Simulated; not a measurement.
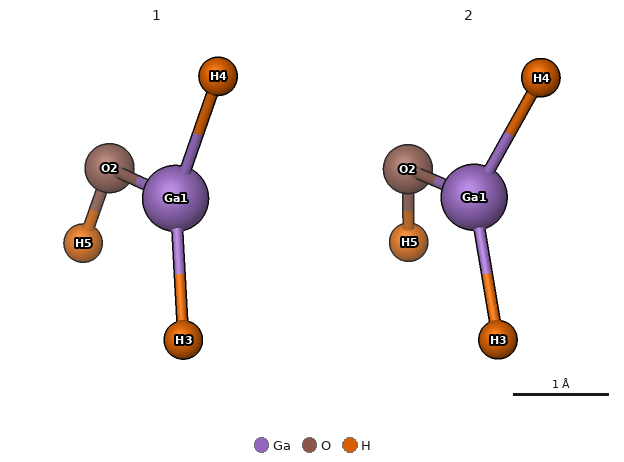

Two geometries of GaH₃O, drawn at one scale. One is the start of a relaxation, the other its converged end. A ball-and-stick model, seen from a free direction.

All numbers below come from an electronic-structure code, RKS PBE0-D4/def2-TZVP. (force threshold 0.005 eV/Å; at most 200 steps)

Question: Which of the two is the end point?

Answer: Structure 1 is the relaxed one. After 5 geometry steps the energy has fallen by 3.76 kcal/mol. The largest force component goes from 1.5 to 0.0012 eV/Å. Ga1 moves most after the best rigid fit: 0.17 Å. Largest moves by element: Ga 0.17 Å, H 0.16 Å, O 0.15 Å. Among the contacts that change: Ga1–O2 1.845 → 1.788 Å, Ga1–H4 1.567 → 1.556 Å. Among other motions, groups turn about Ga1–O2 by about 20°.

Run time: the PBE0-D4/def2-TZVP relaxation behind this (5 atoms in its input) took 3.4 s of wall time on 8 threads of Intel Xeon Platinum 8488C. The host was shared, so the time is rough. The program was a development build.
